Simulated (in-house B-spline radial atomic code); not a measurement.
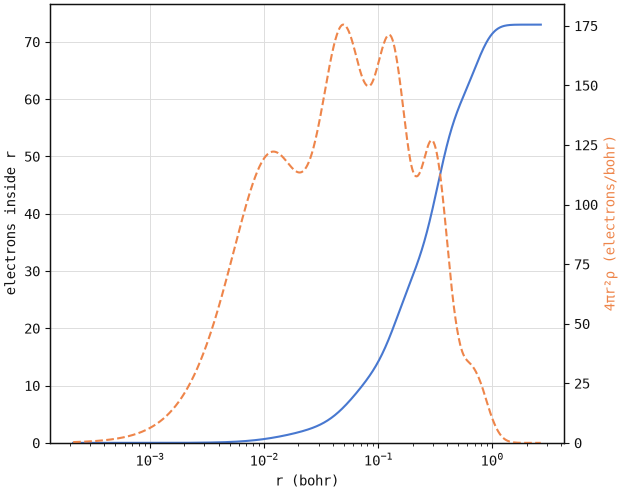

Pu²¹⁺ (Z = 94, 73 electrons) in the configuration [Xe] 4f14 5d5 (high spin). Method: non-relativistic r2SCAN0, spin-polarised, spherical density, exact exchange averaged over the configuration, point nucleus, basis-set limit; computed with an in-house B-spline radial code.

The plot shows the number of electrons inside radius r (solid) and the radial density 4πr²ρ (dashed).

**Describe it and give its main numbers.**

The count levels off at 73 electrons. Half of them lie within 0.264 bohr, 90 % within 0.712 bohr and 99 % within 1.11 bohr. The radial density has minima at 0.020, 0.082 and 0.22 bohr, where the count stands at 1.9, 11.5 and 31.0; these part the shells that the density resolves.

Time and hardware: the run behind this took 0.42 s (wall time) on one thread (processor not recorded).
